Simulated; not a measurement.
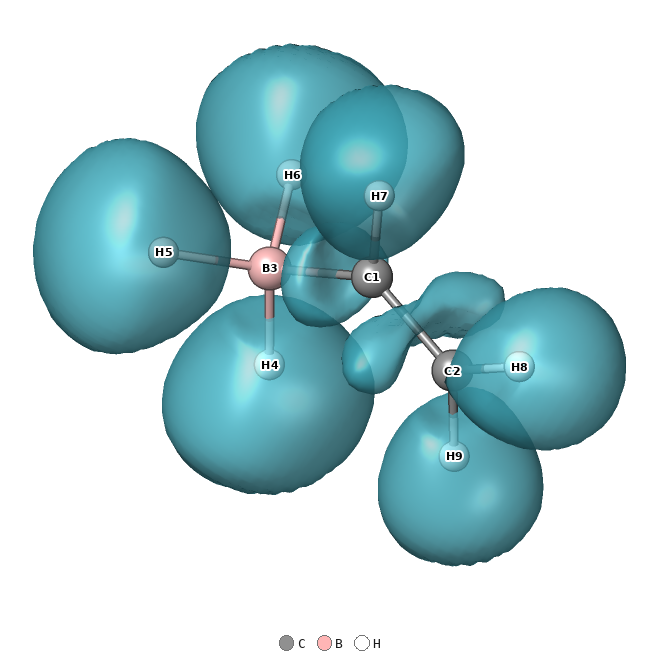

The picture shows: C$_{2}$H$_{6}$B (SMILES [BH3-]C=C) (charge −1). Isosurface of the ELF at 0.8 (cyan), seen at an oblique angle. Only the valence region is drawn (cores and ρ < 0.01 e/Å³ removed).

Geometry: PBE0-D3(BJ)/def2-SVPD.

Theory: isolated molecule in a Gaussian basis; Kohn-Sham density functional theory, functional PBE0.

The calculation's input:

```
crystal:
  periodic: [false, false, false]
  atoms:
    - symbol: C
      position_ang: [-1.112415, -0.748715, 1.208783]
    - symbol: C
      position_ang: [0.188560, -0.518981, 1.468409]
    - symbol: B
      position_ang: [-2.172232, -1.625476, 2.037148]
    - symbol: H
      position_ang: [-1.654758, -2.136544, 3.048531]
    - symbol: H
      position_ang: [-3.135769, -0.904698, 2.374432]
    - symbol: H
      position_ang: [-2.636411, -2.522600, 1.301371]
    - symbol: H
      position_ang: [-1.482421, -0.254152, 0.290683]
    - symbol: H
      position_ang: [0.827822, 0.104095, 0.827190]
    - symbol: H
      position_ang: [0.668967, -0.956991, 2.352637]
basis:
  gaussian: {orbitals: def2-TZVPD}
total_charge: -1
hamiltonian: {xc: {name: PBE0}}
output: {forces: true, orbitals: {seedname: orbitals}}
```

Command:

```sh
dft run input.yaml --threads 2 --pin off --max-ram 4350MiB --events-out events.jsonl --progress --plain --runs-dir runs
```

Q: Describe the localisation domains.

A: At this value the surface marks out one region between bonded B–C atoms (shared pairs), one region between bonded C–C atoms (shared pairs) and six regions around hydrogen nuclei.

Values along some short contacts:
C–C (1.35 Å): the ELF peaks at about 0.95 between the atoms; a covalent bond. C–B (1.61 Å): the ELF peaks at about 1 between the atoms, as expected for a shared electron pair.

Timing: the run behind this (9 atoms in its input) took 4.2 s (wall time) on 2 threads of Arm Neoverse N1. The host was shared, and the program was a development build.
